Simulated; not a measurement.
# Sr3Ca3Pb: one candidate of a structure search

The task: take a trial cell of Sr3Ca3Pb to zero force and stress.

Program: an electronic-structure code. Level of theory: DFT PBE, scalar-relativistic, plane waves, PAW. These are calculated values, not measurements.

2 further runs of the same task are left out: 1 that didn't finish, 1 set aside as unsound or not needed.

### Step 1. Starting point

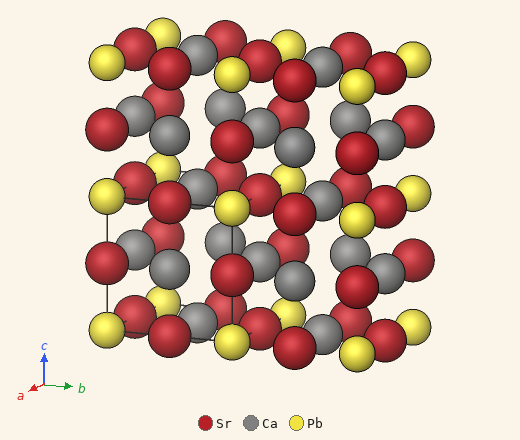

The starting structure, seen slightly off an axis (strontium red, calcium grey, lead yellow). 1×2×2 cells are drawn. Atoms on the faces are drawn again on the opposite ones.

As a file:

```cif
data_structure
_symmetry_space_group_name_H-M 'Pm-3m'
_symmetry_Int_Tables_number 221
_cell_length_a 5.8468
_cell_length_b 5.8468
_cell_length_c 5.8468
_cell_angle_alpha 90.000
_cell_angle_beta 90.000
_cell_angle_gamma 90.000
_cell_volume 199.88
loop_
_atom_site_label
_atom_site_type_symbol
_atom_site_symmetry_multiplicity
_atom_site_Wyckoff_symbol
_atom_site_fract_x
_atom_site_fract_y
_atom_site_fract_z
_atom_site_occupancy
Sr1 Sr 3 d 0.50000 0.00000 0.00000 1
Ca1 Ca 3 c 0.00000 0.50000 0.50000 1
Pb1 Pb 1 a 0.00000 0.00000 0.00000 1
```

The cell is invented: species swapped into a database cell of Ca3PCl3 (Pm-3m, No. 221), with Sr on the Ca sites, Pb on the P sites and Ca on the Cl sites. Lengths come from tabulated atomic sizes and are only a guess.

### Step 2. A first look at the guess

The input, input.yaml:

```yaml
crystal:
  lattice:
    - [5.84684289, 0.0, 0.0]
    - [0.0, 5.84684289, 0.0]
    - [0.0, 0.0, 5.84684289]
  atoms:
    - { symbol: Sr, position: [0.5, 0.0, 0.0] }
    - { symbol: Sr, position: [0.0, 0.5, 0.0] }
    - { symbol: Sr, position: [0.0, 0.0, 0.5] }
    - { symbol: Ca, position: [0.0, 0.5, 0.5] }
    - { symbol: Ca, position: [0.5, 0.0, 0.5] }
    - { symbol: Ca, position: [0.5, 0.5, 0.0] }
    - { symbol: Pb, position: [0.0, 0.0, 0.0] }
basis:
  ecutwfc: 420
kpoints:
  mp_grid: { grid: [4, 4, 4] }
hamiltonian:
  xc: pbe
scf:
  occupations: { method: gaussian, width: 0.1 }
  lower_state_search: "off"
output:
  forces: true
  stress: true
  eigenvalues: true
```

Launch:

```console
> dft run input.yaml --threads 1 --pin off --max-ram 2048MiB --backend cpu --events-out ev --progress --plain --runs-dir out
```

The log of the run (excerpt; [...] marks lines left out):

```text
[...]
SCF converged after 7 iterations
Free energy (F): -27981.791376 eV
[...]
E sigma→0 (E₀):  -27981.777600 eV
Entropy (-TS):   -0.027553 eV (-3.936 meV/atom)
Fermi energy:    9.652793 eV
[...]
--- Forces (eV/Å), atoms counted from 1 ---
  atom   1  Sr    -0.00000000     0.00000000    -0.00000000
  atom   2  Sr    -0.00000000     0.00000000     0.00000000
  atom   3  Sr    -0.00000000    -0.00000000    -0.00000000
  atom   4  Ca     0.00000000     0.00000000     0.00000000
  atom   5  Ca     0.00000000    -0.00000000    -0.00000000
  atom   6  Ca     0.00000000    -0.00000000    -0.00000000
  atom   7  Pb    -0.00000000     0.00000000    -0.00000000
[...]
--- Stress (GPa, compression-positive) ---
       16.330714       0.000000       0.000000
        0.000000      16.330714       0.000000
       -0.000000       0.000000      16.330714
  P = ⅓ Tr σ = 16.3307 GPa (163.307 kbar)
--- Band table (eV; the first three rows and the last of 10) ---
[...]
```

Run time: 6.4 s. Hardware: 1 thread of Arm Neoverse V1, shared host; peak memory 0.42 GiB.

From the probe: pressure 16.3 GPa, largest force 0.00 eV/Å, gap on this mesh none (metal). A guess like this is first relaxed loosely on the coarse mesh.

(Part 1 of 3 ends here.)
